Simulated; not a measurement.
# Electronic density of states of amorphous InGaZnO₄ at 5.07 g/cm³

Amorphous InGaZnO₄ at 5.07 g/cm³. The cell has 84 atoms. It was melted and quenched with a machine-learned potential, then relaxed with the functional used here. A PBE calculation by the program (a plane-wave cutoff of 420 eV and the Γ point alone). The curves show what each element contributes.

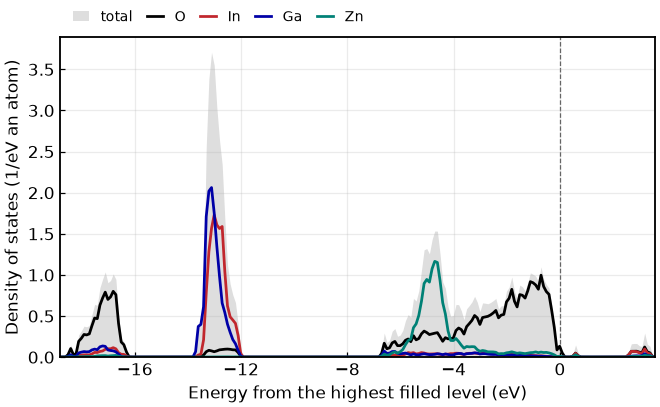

The gap between the highest filled and the lowest empty level is 0.6 eV. Only the Γ point was run; other k-points may narrow this a little. The uppermost 1.5 eV of filled states are almost all O p. The coloured curves come from projections on atomic orbitals, which miss part of the empty states. The lone peak at 0.6 eV is a single level: the Γ point catches only the bottom of that band, and more k-points would fill the empty stretch above it. PBE as a rule gives too small a gap. Spin–orbit coupling is left out. Another cell of the same composition would give somewhat different levels, above all at the edges of the gap, where single levels can stand apart from the rest.

The run (SCF and DOS, PBE, ZnInGaO4, 84 atoms, k-mesh 1×1×1, cutoff 420 eV) took 27 s on 4 threads of Arm Neoverse V2, shared host.
